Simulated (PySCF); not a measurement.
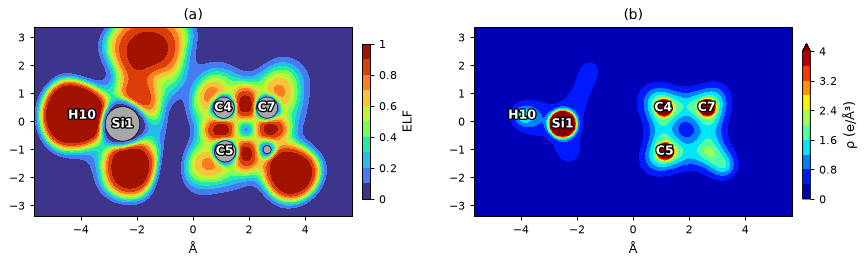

C4H12BPSi. (a) electron localisation function; (b) total electron density on the plane of atoms C5, C4 and C7. Grey discs cover the atomic cores in the ELF map.

Geometry: GFN2-xTB.

Theory: PySCF, PBE0/pcSseg-1, SCF density, gas phase, non-relativistic.

Input

```
{"job": {"kind": "nmr", "xc": "PBE0", "basis": "pcSseg-1"}, "charge": 0, "multiplicity": 1}
Si     2.955531     0.303443     0.352075
P      2.048040    -1.634574    -0.249838
B      0.293184    -1.276192    -0.704782
C     -0.615460    -0.474582     0.299568
C     -0.743959     1.043757    -0.023021
C     -2.253617     0.957988     0.228658
C     -2.156910    -0.572557     0.215330
H      2.660502     1.422340    -0.550838
H      2.449152     0.612393     1.688690
H      4.398751     0.071769     0.377689
H      2.638768    -1.807209    -1.484922
H     -0.142555    -1.695166    -1.709397
H     -0.291178    -0.587103     1.338566
H     -0.505231     1.272055    -1.060958
H     -0.178068     1.712568     0.622742
H     -2.889086     1.407343    -0.532387
H     -2.538425     1.352747     1.202255
H     -2.643204    -1.090391     1.039911
H     -2.496037    -1.009376    -0.722197
```

Command:

```sh
OMP_NUM_THREADS=1 python probes_run.py task.json out
```

**Read the bonding off the picture.**

The plane passes through Si, C and H nuclei. C–C (1.56 Å): ρ is about 1.5 e/Å³ halfway; the ELF peaks at about 0.95 between the atoms (a covalent bond). The ELF also peaks beside P2, away from the bonds: lone-pair regions.

Timing: the PBE0/pcSseg-1 NMR shielding run behind this (19 atoms in its input) took 44 s on one thread of Intel Xeon Platinum 8488C, with a peak memory of 0.85 GiB. The host was shared with other jobs, which can slow a run.
